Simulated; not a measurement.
MoB₇N₈: single-point calculation

System: MoB₇N₈ (defect cell, 16 atoms in the cell).
Method: DFT, PBE, PAW, plane waves, scalar-relativistic, spin-polarised.

It belongs to a series of runs on one base structure; here: parallel moments scaled by 1.5, plain SCF. Figures and captions count atoms from 1; the log counts them from 0 in places.

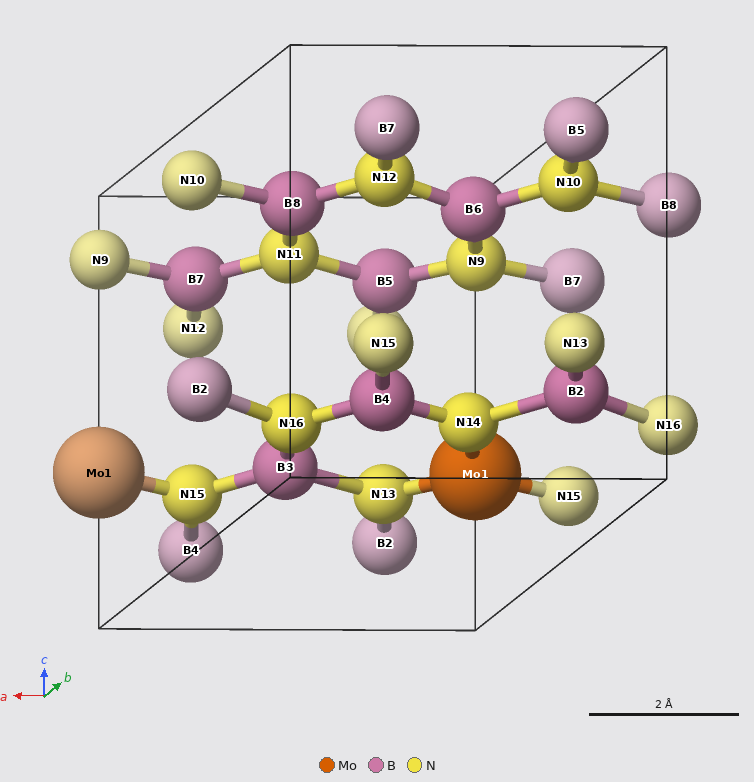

*The structure as given in the input (ball-and-stick view of the cell of the calculation, seen at an oblique angle; neighbours outside the cell are drawn fainter; atoms are numbered from 1 in the order of the input).*

Near neighbours in the crystal (not all of them lie inside the picture): Mo has 3 N at 1.43 to 1.49 Å; B has 3 N at 1.29 to 1.67 Å; N has 3 B at 1.31 to 1.57 Å; N has 2 B at 1.29 to 1.67 Å and 1 Mo at 1.43 to 1.49 Å.

Input file:
```yaml
crystal:
  lattice:
    - [5.07999608, 0.0, 0.0]
    - [-2.53999804, 4.39940566, 0.0]
    - [0.0, 0.0, 6.598]
  atoms:
    - { symbol: Mo, position: [0.17068847, 0.33586031, 0.2429026], spin: 3.0 }
    - { symbol: B, position: [0.16781816, 0.85679588, 0.25298537] }
    - { symbol: B, position: [0.683609, 0.35168394, 0.25125641] }
    - { symbol: B, position: [0.66655688, 0.82442489, 0.24455908] }
    - { symbol: B, position: [0.32431491, 0.16555542, 0.74909015] }
    - { symbol: B, position: [0.34359389, 0.66518468, 0.74031647] }
    - { symbol: B, position: [0.82921163, 0.17023996, 0.75002812] }
    - { symbol: B, position: [0.82285717, 0.66228798, 0.75261564] }
    - { symbol: "N", position: [0.16278778, 0.32477908, 0.73920196] }
    - { symbol: "N", position: [0.17903738, 0.83837933, 0.74278355] }
    - { symbol: "N", position: [0.66330586, 0.3314398, 0.75278185] }
    - { symbol: "N", position: [0.66289377, 0.82940666, 0.75571832] }
    - { symbol: "N", position: [0.31978559, 0.14846776, 0.2623047] }
    - { symbol: "N", position: [0.3567858, 0.66604867, 0.24665803] }
    - { symbol: "N", position: [0.84579973, 0.18392427, 0.24703271] }
    - { symbol: "N", position: [0.81841019, 0.649025, 0.24848231] }
magnetization:
  spin_polarized: true
hamiltonian:
  xc: pbe
  pseudopotentials: { kind: paw }
basis:
  ecutwfc: 420
kpoints:
  mp_grid: { grid: [2, 2, 2] }
scf:
  occupations: { method: fermi_dirac, width: 0.05 }
  lower_state_search: "off"
output:
  forces: true
  stress: true
  write_density: true
  write_potential: true
  elf: true
  volumetric_format: npy
```

Launch command:
```bash
dft run input.yaml --threads 4 --pin off --max-ram 9216MiB --backend cpu --events-out ev --progress --plain --runs-dir out
```

Log:
```
Engine: dft, aarch64-unknown-linux-gnu
Pseudopotentials: kind: paw
Pseudopotential: Mo, paw, valence charge 14, recommended cutoff 420 eV (normal), Mo.paw
Pseudopotential: B, paw, valence charge 3, recommended cutoff 420 eV (normal), B.paw
Pseudopotential: N, paw, valence charge 5, recommended cutoff 420 eV (normal), N.paw
Functional definition: PBE
  parameter kappa = 0.804
  parameter beta = 0.06672455060314922
  exchange = pbe_x(kappa = kappa, mu = beta*pi^2/3)
  correlation = pbe_c(beta = beta)
Crystal: 16 atoms, lattice volume = 147.458 Å³
Basis set: ecut = 420 eV, 2897 PW (Γ), exchange–correlation on 72×72×90 points (8 copies of the dense FFT grid, shifted against one another)
Bands: 55, of which v1, the nominal top of the filled ones, is band 38 counted from 1 (37 counted from 0)
Symmetry: 1 space group operations
Space group: P1 (ITA 1), of the structure as read, at distance tolerance 5.3e-5 Å
Magnetic group: BNS 1.1 (UNI 1), of the structure as read, at distance tolerance 5.3e-5 Å
k-points: 8
Non-local potential: Mo, projectors of the file, l = 0: 3, l = 1: 2, l = 2: 2, l = 3: 1
Non-local potential: B, projectors of the file, l = 0: 2, l = 1: 2, l = 2: 1
Non-local potential: N, projectors of the file, l = 0: 2, l = 1: 2, l = 2: 1
PAW form: soft (Blöchl's): semilocal exchange-correlation on the pseudo side does not see the compensation charge
PAW one-centre angular grid: Mo, 590 points (default); XC on 64 Gauss nodes
PAW one-centre angular grid: B, 110 points (default); XC on 64 Gauss nodes
PAW one-centre angular grid: N, 110 points (default); XC on 64 Gauss nodes
Initial density: superposition of atomic densities (chi_scale 0.1, normalization cell, long waves kept (reshape's long-wave potential 0.10 eV rms))
Starting moments: Σ|m| = 3 μB on 1 of 16 sites
Initial wavefunctions: pseudopotential atomic-orbital guess
Functional: x = pbe(κ = 0.804, μ = 0.2195149727645171), c = pbe(β = 0.06672455060314922)
SCF iter   1: F=—  HF=-9124.429057 eV  |F-HF|=—  |Δ(HF+E_count)|=         —  Δρ=8.69e-2 (↑8.02e-2 ↓8.69e-2)  dr2=3.48e1  dr2_m=7.61e-1  M=1.494 μB ∫|m|=1.570 μB  β_m=0.30  ethr=3.10e-3  ⟨swp⟩=6.4  Hψ=4079  notcnv=0  defer=23
preconditioner: auto → Kerker (q_TF=auto, 2.438 Å⁻¹)  [metal: Δε(μ)=0.191 eV  Ē_g=15.845 eV  σ=0.050 eV  W_gap=0.48  n_scr=34 (ndim 8)  ℏωp=25.0 eV  f_vac=0.000  D(μ)=1.88/eV (n_scr^D=8)]
spin=Collinear: Kerker preconditioning applied to the charge; magnetization (m = ρ↑ − ρ↓) channel mixes plain (no charge-response kernel on spin).
SCF iter   2: F=—  HF=-9117.504675 eV  |F-HF|=—  |Δ(HF+E_count)|=    6.92e0  Δρ=5.87e-2 (↑5.10e-2 ↓5.87e-2)  dr2=1.43e1  dr2_m=7.36e-1  M=1.499 μB ∫|m|=1.596 μB  β_m=0.30  ethr=3.10e-3  ⟨swp⟩=3.0  Hψ=1728  notcnv=0  defer=172
Mixer restart at iter 2: flushing history
spin-set hold released at iteration 2 (the charge has settled, or the pull on large starting moments outlasts its swing): the magnetisation degrees of freedom join the quasi-Newton model from the next iteration; the mixer history was flushed
SCF iter   3: F=—  HF=-9115.129176 eV  |F-HF|=—  |Δ(HF+E_count)|=    2.38e0  Δρ=4.11e-2 (↑3.50e-2 ↓4.11e-2)  dr2=7.02e0  dr2_m=4.12e-1  M=1.472 μB ∫|m|=1.557 μB  β_m=0.60  ethr=3.10e-3  ⟨swp⟩=2.4  Hψ=1394  notcnv=0  defer=172
SCF iter   4: F=—  HF=-9113.050194 eV  |F-HF|=—  |Δ(HF+E_count)|=    2.08e0  Δρ=1.01e-2 (↑9.61e-3 ↓1.01e-2)  dr2=5.46e-1  dr2_m=4.68e-2  M=1.040 μB ∫|m|=1.127 μB  β_m=0.71  ethr=3.10e-3  ⟨swp⟩=3.3  Hψ=1749  notcnv=0  defer=169
SCF iter   5: F=—  HF=-9113.005208 eV  |F-HF|=—  |Δ(HF+E_count)|=   4.50e-2  Δρ=4.33e-3 (↑3.44e-3 ↓4.33e-3)  dr2=7.42e-2  dr2_m=9.94e-3  M=0.732 μB ∫|m|=0.820 μB  β_m=0.86  ethr=7.28e-4  ⟨swp⟩=3.2  Hψ=1471  notcnv=0  defer=171
SCF iter   6: F=—  HF=-9113.058188 eV  |F-HF|=—  |Δ(HF+E_count)|=   5.30e-2  Δρ=2.01e-3 (↑2.01e-3 ↓1.72e-3)  dr2=1.17e-2  dr2_m=3.02e-3  M=0.465 μB ∫|m|=0.544 μB  β_m=0.93  ethr=9.90e-5  ⟨swp⟩=2.2  Hψ=1505  notcnv=0  defer=173
SCF iter   7: F=—  HF=-9113.068644 eV  |F-HF|=—  |Δ(HF+E_count)|=   1.05e-2  Δρ=8.72e-4 (↑5.18e-4 ↓8.72e-4)  dr2=3.69e-3  dr2_m=3.59e-4  M=0.359 μB ∫|m|=0.417 μB  β_m=0.96  ethr=1.57e-5  ⟨swp⟩=2.0  Hψ=1496  notcnv=0  defer=173
SCF iter   8: F=—  HF=-9113.069342 eV  |F-HF|=—  |Δ(HF+E_count)|=   6.98e-4  Δρ=4.31e-4 (↑4.17e-4 ↓4.31e-4)  dr2=1.47e-3  dr2_m=1.58e-4  M=0.307 μB ∫|m|=0.352 μB  β_m=0.98  ethr=4.93e-6  ⟨swp⟩=2.0  Hψ=1213  notcnv=0  defer=173
SCF iter   9: F=—  HF=-9113.069543 eV  |F-HF|=—  |Δ(HF+E_count)|=   2.01e-4  Δρ=3.12e-4 (↑2.81e-4 ↓3.12e-4)  dr2=5.13e-4  dr2_m=6.85e-5  M=0.266 μB ∫|m|=0.301 μB  β_m=0.99  ethr=1.96e-6  ⟨swp⟩=2.2  Hψ=1318  notcnv=0  defer=171
SCF iter  10: F=—  HF=-9113.069687 eV  |F-HF|=—  |Δ(HF+E_count)|=   1.44e-4  Δρ=1.55e-4 (↑1.55e-4 ↓1.53e-4)  dr2=6.88e-5  dr2_m=2.40e-5  M=0.219 μB ∫|m|=0.246 μB  β_m=1.00  ethr=6.84e-7  ⟨swp⟩=2.0  Hψ=1330  notcnv=0  defer=171
SCF iter  11: F=—  HF=-9113.069773 eV  |F-HF|=—  |Δ(HF+E_count)|=   8.64e-5  Δρ=9.33e-5 (↑8.50e-5 ↓9.33e-5)  dr2=1.38e-5  dr2_m=8.56e-6  M=0.184 μB ∫|m|=0.206 μB  β_m=1.00  ethr=9.17e-8  ⟨swp⟩=2.1  Hψ=1381  notcnv=0  defer=171
SCF iter  12: F=—  HF=-9113.069802 eV  |F-HF|=—  |Δ(HF+E_count)|=   2.85e-5  Δρ=7.97e-5 (↑7.97e-5 ↓6.05e-5)  dr2=5.94e-6  dr2_m=5.82e-6  M=0.175 μB ∫|m|=0.196 μB  β_m=1.00  ethr=1.84e-8  ⟨swp⟩=2.0  Hψ=1322  notcnv=0  defer=171
SCF iter  13: F=—  HF=-9113.069820 eV  |F-HF|=—  |Δ(HF+E_count)|=   1.79e-5  Δρ=5.76e-5 (↑5.48e-5 ↓5.76e-5)  dr2=2.24e-6  dr2_m=4.07e-6  M=0.166 μB ∫|m|=0.186 μB  β_m=1.00  ethr=7.92e-9  ⟨swp⟩=2.0  Hψ=1321  notcnv=0  defer=171
SCF iter  14: F=—  HF=-9113.069851 eV  |F-HF|=—  |Δ(HF+E_count)|=   3.13e-5  Δρ=3.92e-5 (↑3.92e-5 ↓3.58e-5)  dr2=1.13e-6  dr2_m=1.73e-6  M=0.147 μB ∫|m|=0.164 μB  β_m=1.00  ethr=2.98e-9  ⟨swp⟩=3.0  Hψ=1741  notcnv=0  defer=171
SCF iter  15: F=—  HF=-9113.069872 eV  |F-HF|=—  |Δ(HF+E_count)|=   2.10e-5  Δρ=2.56e-5 (↑2.56e-5 ↓2.08e-5)  dr2=9.13e-7  dr2_m=5.70e-7  M=0.125 μB ∫|m|=0.140 μB  β_m=1.00  ethr=1.51e-9  ⟨swp⟩=3.0  Hψ=1894  notcnv=0  defer=171
SCF iter  16: F=—  HF=-9113.069882 eV  |F-HF|=—  |Δ(HF+E_count)|=   1.03e-5  Δρ=1.42e-5 (↑1.17e-5 ↓1.42e-5)  dr2=3.98e-7  dr2_m=1.58e-7  M=0.105 μB ∫|m|=0.117 μB  β_m=1.00  ethr=1.22e-9  ⟨swp⟩=3.0  Hψ=1905  notcnv=0  defer=171
SCF iter  17: F=—  HF=-9113.069886 eV  |F-HF|=—  |Δ(HF+E_count)|=   4.13e-6  Δρ=7.14e-6 (↑7.14e-6 ↓7.05e-6)  dr2=1.55e-7  dr2_m=4.32e-8  M=0.089 μB ∫|m|=0.098 μB  β_m=1.00  ethr=5.30e-10  ⟨swp⟩=3.1  Hψ=1914  notcnv=0  defer=171
iter 18 did not close the SCF: its close was put off for a magnetic moment that had not settled (scf_convergence_deferred on its scf_iter line)
SCF iter  18: F=-9113.069888 eV  HF=-9113.069888 eV  |F-HF|=3.86e-9  |Δ(HF+E_count)|=   1.23e-6  Δρ=4.06e-6 (↑3.23e-6 ↓4.06e-6)  dr2=5.49e-8  dr2_m=9.05e-9  M=0.077 μB ∫|m|=0.085 μB  β_m=1.00  ethr=1.33e-10  ⟨swp⟩=20.5  Hψ=8502  notcnv=0
iter 19 did not close the SCF: its close was put off for a magnetic moment that had not settled (scf_convergence_deferred on its scf_iter line)
SCF iter  19: F=-9113.069888 eV  HF=-9113.069888 eV  |F-HF|=2.39e-9  |Δ(HF+E_count)|=   2.71e-7  Δρ=1.79e-6 (↑1.79e-6 ↓1.64e-6)  dr2=1.31e-8  dr2_m=1.34e-9  M=0.070 μB ∫|m|=0.078 μB  β_m=1.00  ethr=7.32e-11  ⟨swp⟩=8.2  Hψ=6198  notcnv=0
iter 20 did not close the SCF: its close was put off for a magnetic moment that had not settled (scf_convergence_deferred on its scf_iter line)
SCF iter  20: F=-9113.069888 eV  HF=-9113.069888 eV  |F-HF|=1.24e-9  |Δ(HF+E_count)|=   4.11e-8  Δρ=7.95e-7 (↑6.32e-7 ↓7.95e-7)  dr2=2.78e-9  dr2_m=2.74e-10  M=0.068 μB ∫|m|=0.075 μB  β_m=1.00  ethr=1.75e-11  ⟨swp⟩=7.1  Hψ=5623  notcnv=0
SCF iter  21: F=-9113.069888 eV  HF=-9113.069888 eV  |F-HF|=1.58e-10  |Δ(HF+E_count)|=   8.06e-9  Δρ=4.24e-7 (↑4.24e-7 ↓3.60e-7)  dr2=9.00e-10  dr2_m=6.52e-11  M=0.067 μB ∫|m|=0.074 μB  ethr=3.71e-12  ⟨swp⟩=5.2  Hψ=5076  notcnv=0
SCF 1 converged in 21 iterations: F = -9113.069888 eV  dr2 = 9.00e-10
  greatest PAW one-centre occupation: 1.024 electrons in one spin orbital (limit 2), on the Mo atom at site 0 (counted from 0), in its partial waves of l = 1
```

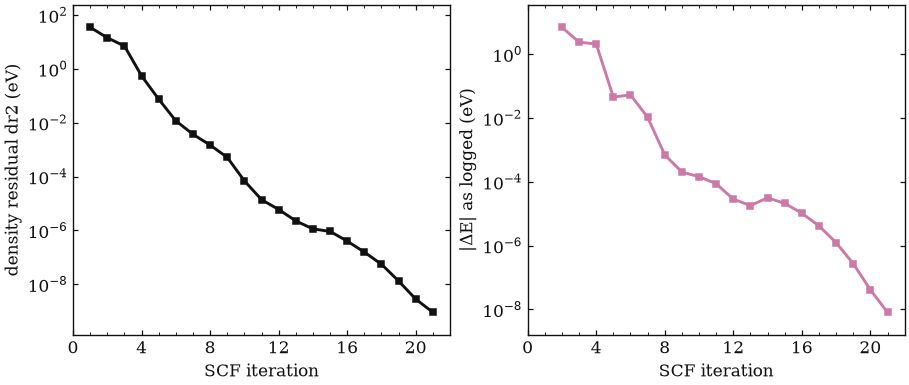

*Convergence of the self-consistent field: density residual dr2 and size of the energy change against the SCF iteration.*

The residual falls at every step.

```
SCF converged after 21 iterations
Magnetization: 0.0667 μB (37.5334 up, 37.4666 down)
Absolute magnetization: 0.0742 μB (∫|ρ↑−ρ↓|, with the PAW one-centre terms)
Spin contamination: 0.0002 ħ² per cell (⟨S²⟩ above its minimum at these occupations)
Per-site moments (μB) at R_I (Å): [(0.008394505619569408, 0.5901115448067975), (0.001881499362104696, 0.5300760609082243), (0.0014636434503473253, 0.5404359807652505), (0.0031577204384054813, 0.5622351745093858), (-3.933620456206804e-5, 0.5827108557641247), (8.491687769583407e-6, 0.5810442670672757), (-3.701566512584292e-5, 0.5936842730097233), (-2.8169472793485424e-5, 0.5936811875865333), (0.00030404859361505, 0.5827108557641247), (7.704334432964443e-5, 0.5952304200888097), (0.0002487631422804457, 0.5936842730097233), (0.0003753976186362232, 0.5810442670672757), (-0.00011559234332481651, 0.5300760609082243), (-0.0004166448639604365, 0.5622351745093858), (-0.00030966031932691085, 0.5901115448067975), (-0.0007656260711498868, 0.5404359807652505)]
Free energy (F): -9113.069888 eV
Harris-Foulkes:  -9113.069888 eV  (|F-HF|=1.58e-10)
Internal energy: -9113.039908 eV  (E = F + TS)
E sigma→0 (E₀):  -9113.054898 eV
Entropy (-TS):   -0.029980 eV (-1.874 meV/atom)
Fermi energy:    9.898796 eV
--- Per-component energies (eV) ---
  E_band       = -298.116561
  E_kinetic    = 1916.371354
  E_local      = -4674.504069  (includes V_loc(G=0)·N_el)
  E_nonlocal   = 619.897981
  E_hartree    = 1648.810704
  E_xc         = -896.665752
  E_vxc        = -1116.479295  (∫ρ·V_xc dr)
  E_paw        = -4789.888342  (= ΣΔE_a)
  E_vpaw       = -341.024031  (= ΣTr[D̂ρ^β])
  E_aug_tail   = 0.000886  (compensation charges beyond the density's cutoff)
  E_ewald      = -2937.062669
  E_smearing   = -0.029980  (= −TS)
  E_closure    = -0.000000  (closes the sum)
  Σ components = -9113.069888   (vs F -9113.069888, Δ=0.00e0)
--- Forces (eV/Å), atoms counted from 1 ---
  atom   1  Mo     5.49210650     0.86317371    -3.90510711
  atom   2  B      1.43715734    -9.14874720    -0.42255635
  atom   3  B     -1.54105068    -6.39354617     0.01158303
  atom   4  B      1.60718861     2.64570761     0.20298619
  atom   5  B      2.14751040    -0.81687989    -0.12006682
  atom   6  B     -2.46170025    -0.44446997     0.48678483
  atom   7  B      0.69256728    -0.91705792    -0.00607170
  atom   8  B      2.62254202     0.75595443    -0.30850734
  atom   9  N     -1.32390603     1.61024547     0.09962790
  atom  10  N     -1.92695334    -1.85886604     0.19091818
  atom  11  N     -0.62352812     0.44092458    -0.06266154
  atom  12  N      0.87636998     1.23126817    -0.27934227
  atom  13  N     25.91755663    -9.27922319     2.89574221
  atom  14  N     -2.93511855    32.71831049     0.32219020
  atom  15  N    -31.80865452   -18.67831075     0.65332361
  atom  16  N      1.82790680     7.27151961     0.24116407
  max |Σ_I F_I| component: 7.09e-6 eV/Å
--- Stress (GPa, compression-positive) ---
       81.771858       3.109237       3.025354
        3.109281      93.481573      -1.672792
        3.025356      -1.672788       4.608486
  P = ⅓ Tr σ = 59.9540 GPa (599.540 kbar)
--- Band table (eV; the first three rows and the last of 16) ---
  k-point 0 ↑: bands = ["-52.5475", "-29.4745", "-28.8635", "-25.6791", "-11.2396", "-10.8263", "-8.6939", "-8.1448", "-8.0420", "-7.9649", "-7.5402", "-7.3587", "-3.4707", "-2.9670", "-2.3506", "-2.0846", "-1.9581", "0.2247", "0.4282", "0.6875", "1.1054", "1.3920", "1.6192", "2.2246", "2.2952", "2.4762", "2.5164", "2.6899", "3.8032", "4.4340", "4.9692", "5.0213", "5.3791", "5.5167", "5.7980", "5.8851", "8.4377", "9.2654", "9.4443", "11.0810", "11.4293", "11.6047", "13.0872", "13.6011", "14.0850", "14.9042", "15.0993", "15.4228", "15.5884", "15.7949", "15.9977", "16.0661", "16.2552", "17.3404", "17.5322"]
  k-point 1 ↑: bands = ["-52.5475", "-29.4746", "-28.8635", "-25.6792", "-11.1892", "-10.8835", "-8.6925", "-8.1327", "-8.0291", "-7.9852", "-7.5304", "-7.3755", "-3.4685", "-2.9619", "-2.3701", "-2.1036", "-1.9696", "0.2270", "0.6859", "1.0676", "1.2287", "1.3879", "1.4616", "1.7201", "2.2361", "2.2951", "2.4773", "2.6900", "3.7973", "4.4261", "4.9731", "5.1950", "5.3825", "5.5362", "5.5904", "5.9446", "9.0742", "9.2616", "9.5326", "10.8514", "11.0776", "11.3316", "13.3061", "13.7110", "14.2285", "14.5035", "14.8697", "15.1263", "15.1665", "15.6069", "15.9975", "16.2256", "16.9444", "17.7395", "18.1630"]
  k-point 2 ↑: bands = ["-52.5475", "-29.4750", "-28.8641", "-25.6786", "-10.3275", "-9.8676", "-9.7381", "-9.5358", "-8.1967", "-8.1067", "-7.8300", "-7.6329", "-3.2193", "-2.5398", "-1.0317", "-0.8315", "-0.4598", "-0.0411", "0.3097", "0.7077", "0.8149", "1.2718", "1.5332", "1.6667", "1.7728", "1.9504", "2.0724", "3.1560", "3.3872", "3.7515", "3.8952", "4.2998", "4.7420", "5.5398", "5.6077", "5.8531", "9.2108", "9.9252", "10.9060", "12.0799", "12.1428", "12.5843", "13.0432", "13.1175", "14.0739", "14.0980", "14.8497", "14.9837", "15.1084", "15.4956", "15.7203", "16.6608", "16.9044", "17.1624", "17.7889"]
  k-point 7 ↓: bands = ["-52.5283", "-29.4615", "-28.8464", "-25.6497", "-10.3054", "-9.9560", "-9.5952", "-9.4219", "-8.7424", "-8.2354", "-7.7169", "-7.1010", "-3.5531", "-2.2990", "-1.0862", "-0.6275", "-0.5345", "0.2461", "0.4370", "0.5580", "0.8109", "1.2460", "1.3872", "1.5459", "1.6169", "1.6885", "2.7559", "2.8348", "3.1420", "3.5128", "4.1740", "4.6117", "4.7095", "5.1469", "5.5508", "5.6779", "9.7690", "10.0768", "10.6731", "11.8087", "12.3737", "12.6077", "12.9851", "13.9381", "14.0598", "14.1822", "14.6189", "14.9893", "15.3447", "16.3763", "16.4295", "16.8050", "17.0367", "17.1781", "17.5509"]
```

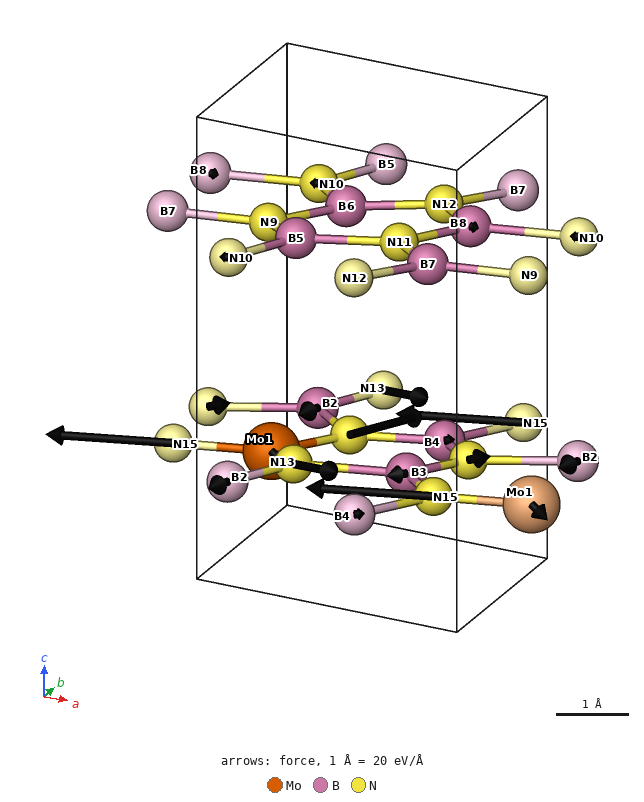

*Forces on the atoms as black arrows (ball-and-stick view of the cell of the calculation, seen slightly off an axis; neighbours outside the cell are drawn fainter; atoms are numbered from 1 in the order of the input); the smallest are left out.*

The largest act on N15 (36.89 eV/Å); N14 (32.85 eV/Å); N13 (27.68 eV/Å). 

Key numbers:

```csv
quantity,value
outcome,converged
electrons treated,75
free energy,−9113.0699 eV
Fermi energy,9.899 eV
net moment of the cell,0.07 μB
integrated absolute moment,0.07 μB
pressure,59.95 GPa
largest force (length of the vector),36.893 eV/Å
hardware,"4 threads of Arm Neoverse V1, 24 GiB of memory available, shared host"
wall time,6.6 s (CPU time 25 s)
peak memory,0.56 GiB
```

Notes:

The k-point mesh is coarse for a cell of this size, so the results may not be converged.
